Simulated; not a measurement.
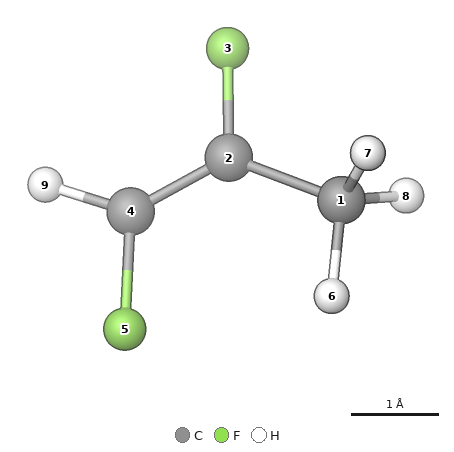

Starting structure of C₃H₄F₂ (coarse preliminary run). Style: ball-and-stick. Shown at a tilt.

The start comes from a force field.

The calculation used RKS PBE-D4/def2-SVP.

Input
```yaml
crystal:
  periodic: [false, false, false]
  atoms:
    - {symbol: C, position_ang: [-0.065800, -0.948500, -0.691500]}
    - {symbol: C, position_ang: [0.494500, 0.188200, 0.101000]}
    - {symbol: F, position_ang: [1.811300, 0.326100, 0.058400]}
    - {symbol: C, position_ang: [-0.119600, 1.059900, 0.847400]}
    - {symbol: F, position_ang: [-1.532700, 0.997700, 0.933100]}
    - {symbol: H, position_ang: [-1.204900, -0.912100, -0.614200]}
    - {symbol: H, position_ang: [0.303500, -1.868700, -0.370000]}
    - {symbol: H, position_ang: [0.175800, -0.756100, -1.766800]}
    - {symbol: H, position_ang: [0.226400, 1.867200, 1.485500]}
basis:
  gaussian: {orbitals: def2-SVP}
hamiltonian: {xc: pbe, dispersion: d4}
relax: {f_tol: 0.03, max_steps: 200}
```

Predict the outcome.

Over 6 geometry steps the energy falls by 7.82 kcal/mol. The largest force component goes from 4.4 to 0.0073 eV/Å. C4 moves most after the best rigid fit: 0.085 Å. By element the largest moves are C 0.085 Å, H 0.056 Å, F 0.040 Å. Among the contacts that change: C4–F5 1.417 → 1.347 Å, C1–H7 1.042 → 1.111 Å, C2–C4 1.302 → 1.346 Å, C1–H6 1.142 → 1.105 Å. Among the angles between lasting bonds that change: C2–C4–H9 133.2° → 123.8°, F5–C4–H9 108.4° → 115.0°, H7–C1–H8 111.8° → 107.3°.

Final geometry:

```xyz
9

C    -0.0825   -0.9097   -0.7106
C     0.4814    0.1949    0.1093
F     1.8294    0.3126    0.0676
C    -0.1997    1.0703    0.8727
F    -1.5429    1.0176    0.9658
H    -1.1840   -0.9285   -0.6205
H     0.3218   -1.8903   -0.3815
H     0.1889   -0.7837   -1.7800
H     0.2760    1.8705    1.4602
```

After the run, drawn alike:

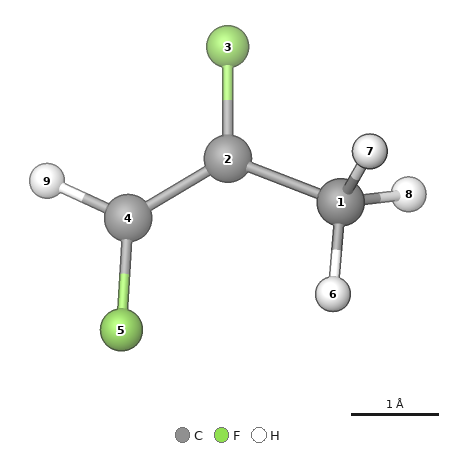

The run behind this (9 atoms in its input) took 9 s on 2 threads (processor not recorded). The program was a development build.
